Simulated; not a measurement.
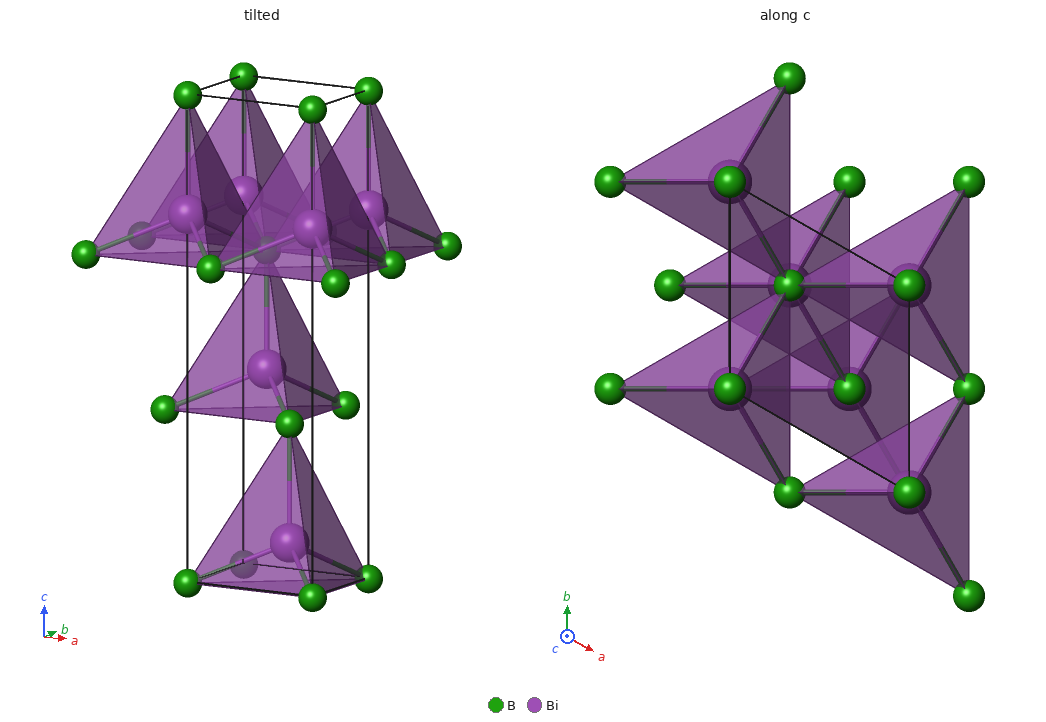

The image is a polyhedral drawing of a crystal, viewed slightly off an axis and along the c axis. One conventional unit cell is framed, with atoms on its boundary repeated. Some atoms of the next cells are drawn as well.

BiB, space group R3m (No. 160), a = 3.654 Å, b = 3.654 Å, c = 9.681 Å, α = 90.00°, β = 90.00°, γ = 120.00°. The cell started as a structure type filled with these elements by a generator (whether the compound takes this form wasn't checked). The cell was then strained or its atoms displaced on purpose. It was the input of a calculation with the program.

This one geometry was computed with an electronic-structure code (DFT, plane waves, PAW) at three levels of theory: PBE, r2SCAN and HSE06. It was relaxed with r2SCAN and then strained.

Which level gives the highest pressure at this volume, and what does that say about its equilibrium volume?

Answer. Highest: PBE (11.8 GPa), which points to the largest equilibrium volume. Lowest, with the smallest volume: HSE06 (8.6 GPa). Levels within 0.5 GPa of each other can't be told apart.

How does the band gap change with the level of theory?

Answer. PBE: a gap of 0.13 eV, indirect; r2SCAN: a gap of 0.23 eV, indirect; HSE06: a gap of 0.57 eV, indirect.

Collect the results in a table.

Answer.
| level | cutoff (eV) | k-mesh of the run's cell | gap (eV) | pressure (GPa) |
| --- | --- | --- | --- | --- |
| PBE | 420 | 8×8×8 | 0.13 | 11.8 |
| r2SCAN | 500 | 8×8×8 | 0.23 | 10.7 |
| HSE06 | 420 | 6×6×6 | 0.57 | 8.6 |

Gaps are taken on the k-mesh, the band path or extra points of each run.

Wall times with 2 atoms in the input: PBE single point, 0.96 s; r2SCAN single point, 2 s; HSE06 single point, 25 s. They ran on 4 threads (processor not recorded). Launch command: `dft run input.yaml --threads 4 --pin off --max-ram 3686MiB --backend cpu --events-out ev --progress --plain --runs-dir out`. The times give a sense of scale, and aren't a controlled comparison. The program was a development build.
